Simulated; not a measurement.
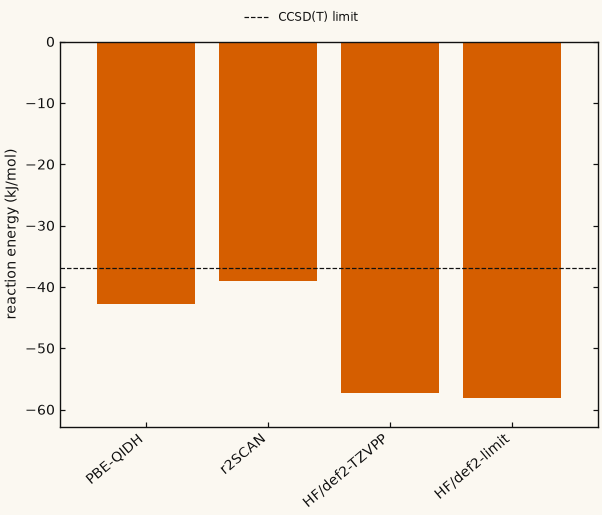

Electronic reaction energy of C₂H₅F₂Ga (C[CH2][Ga]([F])[F]) + NH₃ (N) → GaNH₂F₂ ([NH2][Ga]([F])[F]) + C₂H₆ (CC) (SMILES in brackets) at several levels (functionals in def2-TZVPP unless a basis is named), isolated molecules at PBE0-D4 triple-zeta geometries, minima by their frequencies, no zero-point or thermal terms. The line is frozen-core CCSD(T) at the basis limit (MP2 extrapolated from triple and quadruple zeta, plus CCSD(T) less MP2 in a smaller set). PBE-QIDH holds a correlation term that converges slowly with the basis, so part of the distance to the limit is basis error. No dispersion term is added to PBE-QIDH. The limit lies 5.4 kJ/mol from CCSD(T)/def2-TZVPP, so the line itself is uncertain by a part of that.

What range do the values span, the line included?

Answer. From −58.2 kJ/mol (HF/def2-limit) to −36.9 kJ/mol (CCSD(T) limit).

Which level comes closest to the line (CCSD(T) limit), and which misses most?

Answer. Closest r2SCAN (−39.1 kJ/mol), against −36.9 kJ/mol; farthest HF/def2-limit (−58.2 kJ/mol).

Caveats: no scalar relativity up to krypton; outer-core shells are correlated without core-valence functions, which makes the correlated values less sure; one conformer of each flexible molecule.
